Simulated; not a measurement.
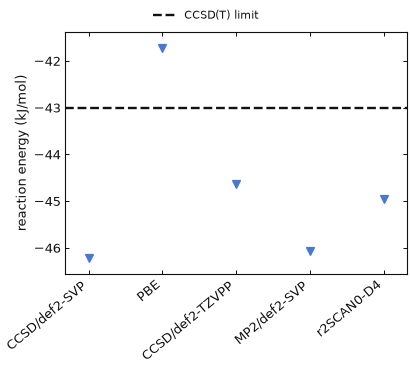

Electronic reaction energy of CH₆AlNS (C[NH][AlH][SH]) + CH₄O (CO) → CH₅AlOS (C[O][AlH][SH]) + CH₅N (CN) (SMILES in brackets) at several levels (functionals in def2-TZVPP unless a basis is named), isolated molecules at PBE0-D4 triple-zeta geometries, minima by their frequencies, no zero-point or thermal terms. The line is frozen-core CCSD(T) at the basis limit (MP2 extrapolated from triple and quadruple zeta, plus CCSD(T) less MP2 in a smaller set). No dispersion term is added to PBE. The distance of CCSD/def2-SVP, CCSD/def2-TZVPP and MP2/def2-SVP to the limit includes basis error.

What range do the values span, the line included?

From −46.2 kJ/mol (CCSD/def2-SVP) to −41.7 kJ/mol (PBE).

Give the values.

| level | kJ/mol | less CCSD(T) limit |
| --- | --- | --- |
| CCSD/def2-SVP | −46.2 | −3.2 |
| PBE | −41.7 | 1.3 |
| CCSD/def2-TZVPP | −44.6 | −1.6 |
| MP2/def2-SVP | −46.1 | −3.1 |
| r2SCAN0-D4 | −44.9 | −1.9 |
| CCSD(T) limit | −43.0 | 0.0 |

Known limits of this run: one conformer of each flexible molecule.
